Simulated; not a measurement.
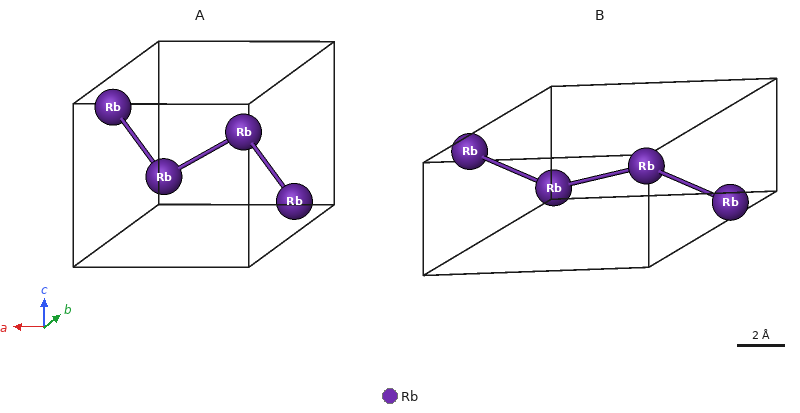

Two geometries of solid Rb (built on the alpha-gallium_64 type), drawn at one scale. One is the start of a relaxation, the other its converged end. A ball-and-stick model of the cell of the calculation, seen from a free direction.

Theory: DFT r2SCAN, scalar-relativistic, plane waves, PAW. Set-up: plane-wave cutoff 500 eV; k-point mesh 8 × 8 × 6; occupations gaussian; smearing width 0.1 eV; no spin polarisation; cell and atoms relaxed; force threshold 0.01 eV/Å; at most 80 steps.

**Which of the two is the end point?**

Structure B is the relaxed one. Case: alpha-gallium type (Cmce, No. 64). After 14 accepted moves (16 points after the start) the energy has fallen by 130 meV per atom. Largest force component: 0.038 eV/Å at the start, 0.001 eV/Å at the end. The pressure goes from 0.31 to 0.00 GPa. The SCF was repeated twice at an unchanged geometry on a basis and grid sized afresh for the cell, which shifted the energy by 2.3 meV per atom at most. The largest moves relative to the cell, 0.56 Å, are those of Rb atoms. The drawn cell changes as follows: a = b 7.530 → 9.708 Å (+28.9 %), c 7.664 → 5.299 Å (−30.9 %), γ 118.9° → 129.5°; the volume changes by +1.3 %. Some distances before and after: Rb–Rb 6.324 → 4.910 Å, Rb–Rb 4.742 → 5.881 Å, Rb–Rb 4.135 → 4.605 Å, Rb–Rb 4.591 → 4.944 Å. Among the angles between lasting bonds that change: Rb–Rb–Rb 113.1° → 64.8°, Rb–Rb–Rb 106.5° → 147.8°, Rb–Rb–Rb 118.2° → 106.8°. The space group stays Cmce (No. 64).

Timing: the r2SCAN cell relaxation behind this (4 atoms in its input) took 27 min of wall time on one thread (processor not recorded). The program was a development build.
